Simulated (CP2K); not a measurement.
# A workflow on CH5NOSi (SMILES O/C=N/[SiH3])

Aim: a structure relaxation (PDG), then a short trajectory (PDG) of CH5NOSi. 

The calculation is run with CP2K 2026.2.

4 further runs of the same task are left out: 2 that didn't finish, 2 set aside as unsound or not needed.

### Step 1. Starting point

CH5NOSi has 9 atoms, charge 0, and is taken as a singlet. As SMILES, `O/C=N/[SiH3]`. The shape is that of a GFN2-xTB optimisation. This is one conformer, not always the lowest. The run starts from this shape.

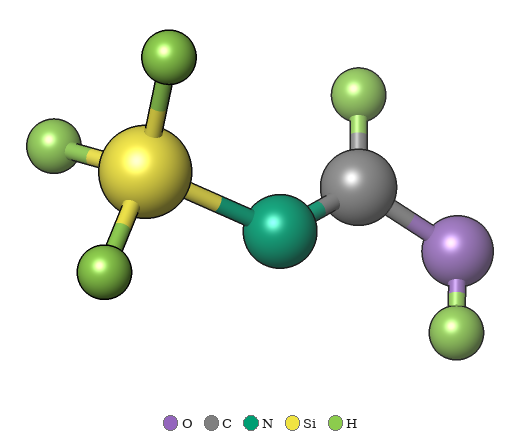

Viewed from a chosen angle; oxygen purple, carbon grey, nitrogen teal, silicon yellow, hydrogen green.

### Step 2. A structure relaxation at PDG (run 1)

File molecule.pdb:

```
HETATM    1 O    MOL A   1      -1.149   2.129   0.228  1.00  0.00           O
HETATM    2 C    MOL A   1      -0.648   0.927   0.496  1.00  0.00           C
HETATM    3 N    MOL A   1      -0.003   0.271  -0.350  1.00  0.00           N
HETATM    4 Si   MOL A   1       0.748  -1.279  -0.293  1.00  0.00          SI
HETATM    5 H    MOL A   1      -0.926   2.371  -0.685  1.00  0.00           H
HETATM    6 H    MOL A   1      -0.888   0.640   1.525  1.00  0.00           H
HETATM    7 H    MOL A   1       1.750  -1.350   0.773  1.00  0.00           H
HETATM    8 H    MOL A   1      -0.247  -2.332  -0.081  1.00  0.00           H
HETATM    9 H    MOL A   1       1.363  -1.376  -1.614  1.00  0.00           H
END
```

File gas.inp:

```
&GLOBAL
 PROJECT_NAME gas
 RUN_TYPE GEO_OPT
 PRINT_LEVEL LOW
&END GLOBAL

&FORCE_EVAL
 METHOD QUICKSTEP
 &DFT
  CHARGE 0
  MULTIPLICITY 1
  &QS
   METHOD PDG
   EPS_DEFAULT 1.0E-10
   &SE
    &COULOMB
     CUTOFF [angstrom] 50
     RC_RANGE [angstrom] 0
    &END COULOMB
    &EXCHANGE
     CUTOFF [angstrom] 50
     RC_RANGE [angstrom] 0
    &END EXCHANGE
   &END SE
  &END QS
  &POISSON
   PERIODIC NONE
   POISSON_SOLVER ANALYTIC
  &END POISSON
  ! self-consistent field
  &SCF
   SCF_GUESS ATOMIC
   EPS_SCF 1.0E-06
   MAX_SCF 150
   ADDED_MOS 2
   &DIAGONALIZATION
    ALGORITHM STANDARD
   &END DIAGONALIZATION
   &MIXING
    METHOD DIRECT_P_MIXING
    ALPHA 0.4
   &END MIXING
  &END SCF
  ! extra output
  &PRINT
   &MOMENTS
    PERIODIC F
    REFERENCE COM
    MAX_MOMENT 1
   &END MOMENTS
   &MULLIKEN OFF
   &END MULLIKEN
   &HIRSHFELD OFF
   &END HIRSHFELD
  &END PRINT
 &END DFT
 &SUBSYS
  ! vacuum box
  &CELL
   ABC [angstrom] 12.9 14.7 13.1
   PERIODIC NONE
  &END CELL
  &TOPOLOGY
   COORD_FILE_NAME molecule.pdb
   COORD_FILE_FORMAT PDB
   CONN_FILE_FORMAT OFF
   &CENTER_COORDINATES
   &END CENTER_COORDINATES
  &END TOPOLOGY
 &END SUBSYS
&END FORCE_EVAL

&MOTION
 &GEO_OPT
  OPTIMIZER BFGS
  MAX_ITER 100
  MAX_FORCE 4.5E-04
  RMS_FORCE 3.0E-04
 &END GEO_OPT
 &PRINT
  &TRAJECTORY
   &EACH
    GEO_OPT 1
   &END EACH
  &END TRAJECTORY
  &FORCES ON
   &EACH
    GEO_OPT 1
   &END EACH
  &END FORCES
  &RESTART OFF
  &END RESTART
  &RESTART_HISTORY OFF
  &END RESTART_HISTORY
 &END PRINT
&END MOTION
```

The run is started by

```bash
$ OMP_NUM_THREADS=1 cp2k.psmp gas.inp > gas.out
```

Output:

```text
CP2K| version string:                                       CP2K version 2026.2
[...]
 GLOBAL| Method name                                                        CP2K
[...]
 GLOBAL| Run type                                                        GEO_OPT
[...]
                             - Atoms:                                          9
[...]
                             - Spherical basis functions:                     21
[...]
 Number of electrons:                                                         24
[...]
     1 P_Mix/Diag. 0.40E+00    0.0     0.75843543       -21.0428271543 -2.10E+01
[...]
  *** SCF run converged in    16 steps ***
[...]
 ENERGY| Total FORCE_EVAL ( QS ) energy [hartree]            -26.781144459578222
[...]
 OPT| Step number                                                              0
[...]
 OPT| Total energy [hartree]                                      -26.7811444596
[...]
 OPT| Step number                                                              9
[...]
 OPT| Total energy [hartree]                                      -26.7875805534
[...]
 OPT| Step number                                                             10
[...]
 OPT| Total energy [hartree]                                      -26.7875814600
[...]
 ***                    GEOMETRY OPTIMIZATION COMPLETED                      ***
[...]
     9 DIIS/Diag.  0.19E-06    0.0     0.00000063       -26.7875814600 -2.67E-11
  *** SCF run converged in     9 steps ***
  Core-core repulsion energy [eV]:                           1376.48667139685290
  Core Hamiltonian energy [eV]:                             -1142.34562519473479
  Two-electron integral energy [eV]:                        -1926.13641579685645
  Electronic energy [eV]:                                   -2105.41383309316279
  Total energy [eV]:                                         -728.92716169631024
  Atomic reference energy [eV]:                               727.36541684338931
  Heat of formation [kcal/mol]:                               -36.01469473544230
[...]
 SE_DIPOLE| Moment [Debye]         -0.12382542       0.99283379      -0.98899944
 SE_DIPOLE| Derivative [a.u.]       0.00000000       0.00000000       0.00000000
 ENERGY| Total FORCE_EVAL ( QS ) energy [hartree]            -26.787581459980871
[...]
```

It took 1.1 s on 1 thread of Intel Xeon Platinum 8488C (Sapphire Rapids), shared host; peak memory 0.19 GiB.

Steps, from the record of the run:

```tsv
step	energy from the first frame kept (eV)	largest force (eV/Å)
1	0.0000	0.3631
2	-0.0206	0.2479
3	-0.0255	0.1276
4	-0.0276	0.0716
5	-0.0302	0.1151
6	-0.0321	0.1180
7	-0.0336	0.0775
8	-0.0344	0.0362
9	-0.0346	0.0140
10	-0.0346	0.0067
11	-0.0346	0.0067
```

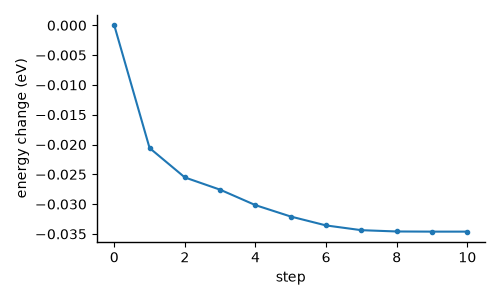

Energy along the run.

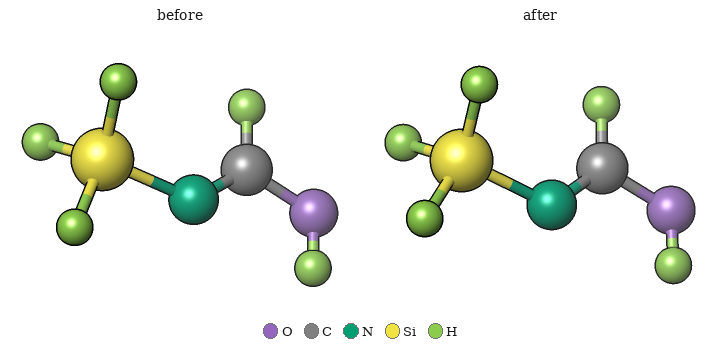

Before and after, at one scale.

After the run. Bond lengths: O1–C2 1.347 Å, C2–N3 1.282 Å, N3–Si4 1.719 Å, O1–H5 0.957 Å, C2–H6 1.109 Å, Si4–H7 1.419 Å, Si4–H8 1.419 Å, Si4–H9 1.418 Å. Some angles: O1–C2–N3 118.8°, C2–N3–Si4 124.7°, O1–C2–H6 109.5°, N3–C2–H6 131.7°, C2–O1–H5 111.1°, N3–Si4–H7 111.3°, N3–Si4–H8 111.0°, N3–Si4–H9 108.1°, H7–Si4–H8 108.4°, H7–Si4–H9 109.0°.

### Step 3. A short trajectory at PDG (LANGEVIN dynamics) (run 2)

File molecule.pdb:

```
HETATM    1 O    MOL A   1       4.999   9.445   6.851  1.00  0.00           O
HETATM    2 C    MOL A   1       5.521   8.225   7.086  1.00  0.00           C
HETATM    3 N    MOL A   1       6.163   7.637   6.146  1.00  0.00           N
HETATM    4 Si   MOL A   1       6.889   6.085   6.277  1.00  0.00          SI
HETATM    5 H    MOL A   1       5.186   9.733   5.958  1.00  0.00           H
HETATM    6 H    MOL A   1       5.289   7.917   8.127  1.00  0.00           H
HETATM    7 H    MOL A   1       7.830   6.045   7.338  1.00  0.00           H
HETATM    8 H    MOL A   1       5.911   5.084   6.508  1.00  0.00           H
HETATM    9 H    MOL A   1       7.557   5.805   5.058  1.00  0.00           H
END
```

File run.inp:

```
&GLOBAL
   PROJECT run
   RUN_TYPE MD
   PRINT_LEVEL LOW
   SEED 4703
&END GLOBAL
&FORCE_EVAL
   METHOD QUICKSTEP
   &DFT
      &QS
         METHOD PDG
         EPS_DEFAULT 1.0E-10
         &SE
            &COULOMB
               CUTOFF [angstrom] 50
               RC_RANGE [angstrom] 0
            &END COULOMB
            &EXCHANGE
               CUTOFF [angstrom] 50
               RC_RANGE [angstrom] 0
            &END EXCHANGE
         &END SE
      &END QS
      &POISSON
         PERIODIC NONE
         POISSON_SOLVER ANALYTIC
      &END POISSON
      &SCF
         SCF_GUESS ATOMIC
         EPS_SCF 1.0E-06
         MAX_SCF 150
         ADDED_MOS 2
         &DIAGONALIZATION
            ALGORITHM STANDARD
         &END DIAGONALIZATION
         &MIXING
            METHOD DIRECT_P_MIXING
            ALPHA 0.4
         &END MIXING
      &END SCF
      &PRINT
         &MOMENTS
            PERIODIC F
            REFERENCE COM
            MAX_MOMENT 1
         &END MOMENTS
         &MULLIKEN OFF
         &END MULLIKEN
         &HIRSHFELD OFF
         &END HIRSHFELD
      &END PRINT
   &END DFT
   &SUBSYS
      &CELL
         ABC 12.8 14.6 13.1
         PERIODIC NONE
      &END CELL
      &TOPOLOGY
         COORD_FILE_NAME molecule.pdb
         COORD_FILE_FORMAT PDB
         CONN_FILE_FORMAT OFF
         &CENTER_COORDINATES
         &END CENTER_COORDINATES
      &END TOPOLOGY
   &END SUBSYS
&END FORCE_EVAL
&MOTION
   &MD
      ENSEMBLE LANGEVIN
      STEPS 80
      TIMESTEP 0.25
      TEMPERATURE 300
      &LANGEVIN
         GAMMA 0.01
      &END LANGEVIN
   &END MD
   &PRINT
      &TRAJECTORY
         &EACH
            MD 1
         &END EACH
      &END TRAJECTORY
      &FORCES ON
         &EACH
            MD 1
         &END EACH
      &END FORCES
      &RESTART OFF
      &END RESTART
      &RESTART_HISTORY OFF
      &END RESTART_HISTORY
   &END PRINT
&END MOTION
```

The run is started by

```bash
$ OMP_NUM_THREADS=1 cp2k.psmp run.inp > run.out
```

Output:

```text
CP2K| version string:                                       CP2K version 2026.2
[...]
 GLOBAL| Method name                                                        CP2K
[...]
 GLOBAL| Run type                                                             MD
[...]
                             - Atoms:                                          9
[...]
                             - Spherical basis functions:                     21
[...]
 Number of electrons:                                                         24
[...]
     1 P_Mix/Diag. 0.40E+00    0.0     0.75333302       -21.0690415613 -2.11E+01
[...]
  *** SCF run converged in    16 steps ***
[...]
 ENERGY| Total FORCE_EVAL ( QS ) energy [hartree]            -26.787580563147564
[...]
 MD| Step number                                                               1
[...]
     9 DIIS/Diag.  0.14E-06    0.0     0.00000034       -26.7787708267 -1.05E-11
  *** SCF run converged in     9 steps ***
  Core-core repulsion energy [eV]:                           1398.05089201389319
  Core Hamiltonian energy [eV]:                             -1144.24851313167323
  Two-electron integral energy [eV]:                        -1964.97958210798879
  Electronic energy [eV]:                                   -2126.73830418566740
  Total energy [eV]:                                         -728.68741217177433
  Atomic reference energy [eV]:                               727.36541684338931
  Heat of formation [kcal/mol]:                               -30.48593891916461
[...]
 SE_DIPOLE| Moment [Debye]         -0.02145169       0.67804940      -1.11605826
 SE_DIPOLE| Derivative [a.u.]      -0.00012190       0.00015033      -0.00011048
 ENERGY| Total FORCE_EVAL ( QS ) energy [hartree]            -26.778770826688763
[...]
 MD| Temperature [K]                             203.664174           265.610453
[...]
```

It took 2.3 s on 1 thread of Intel Xeon Platinum 8488C (Sapphire Rapids), shared host; peak memory 0.19 GiB.

The path in brief:

```tsv
step	potential energy change (eV)	largest force (eV/Å)	temperature (K)
0	0.0000	0.0635	300
4	0.0129	0.6884	303
8	0.0464	1.2742	302
12	0.0900	1.8048	267
16	0.1282	2.2619	277
20	0.1517	2.7357	255
24	0.1615	3.0686	251
28	0.1625	3.2460	226
32	0.1579	3.2211	253
36	0.1532	2.9819	257
40	0.1488	2.5564	252
44	0.1447	2.0875	238
48	0.1331	2.0575	233
52	0.1111	1.8917	263
56	0.0878	1.5134	332
60	0.0858	2.0362	333
64	0.1147	2.9395	313
68	0.1664	3.6028	264
72	0.2217	3.9131	223
76	0.2521	3.8645	187
80	0.2397	3.5853	204
```

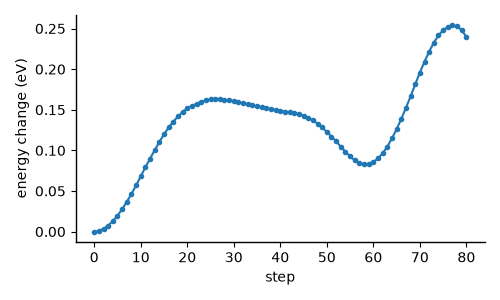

Energy along the run.

### Step 4. Outcome

| quantity | value |
| --- | --- |
| run 1, PDG: total energy at the end | -26.78758 Eh |
| run 1, PDG: dipole moment (of the density that the program reports) | 1.41 D |
| run 1, PDG: heat of formation | -36.0 kcal/mol |
| run 2, PDG: potential energy of the last frame | -26.77877 Eh |

The optimisation (run 1, PDG) took 10 steps and changed the energy by -0.175 eV. The run spans only 20 fs, so it is not equilibrated: the temperature averages 261 K over its second half, against 300 K at the start.
